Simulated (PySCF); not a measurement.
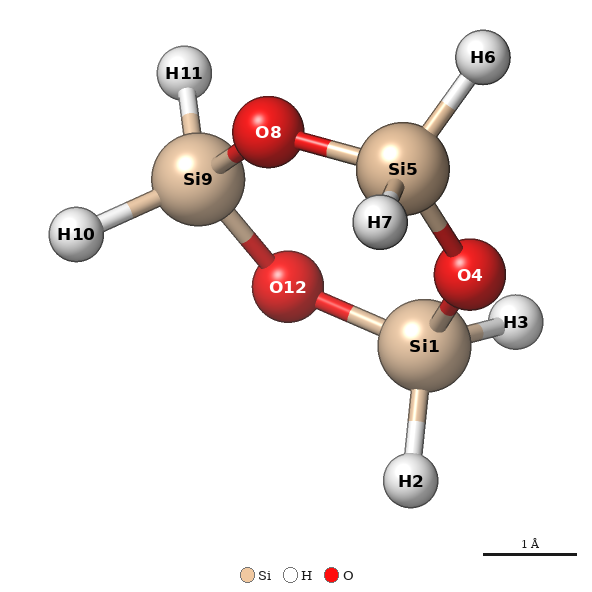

The atoms are numbered. The computed structure is the end point of a PBE0-D3(BJ)/def2-SVP optimisation. No frequency run is at hand to confirm it as a minimum.

Give these bond angles: H3–Si1–O4, H2–Si1–O4, O4–Si1–O12, O8–Si9–H10, O8–Si9–H11, Si1–O4–Si5.

```csv
angle,degrees
H3–Si1–O4,109.4
H2–Si1–O4,109.6
O4–Si1–O12,107.3
O8–Si9–H10,109.5
O8–Si9–H11,109.5
Si1–O4–Si5,132.6
```

Time and hardware: the PBE0-D3(BJ)/def2-SVP geometry optimisation behind this (12 atoms in its input) needed 4.1 min of wall time on one thread of Intel Xeon at 2.5 GHz, with a peak memory of 0.47 GiB. The host was shared with other jobs.
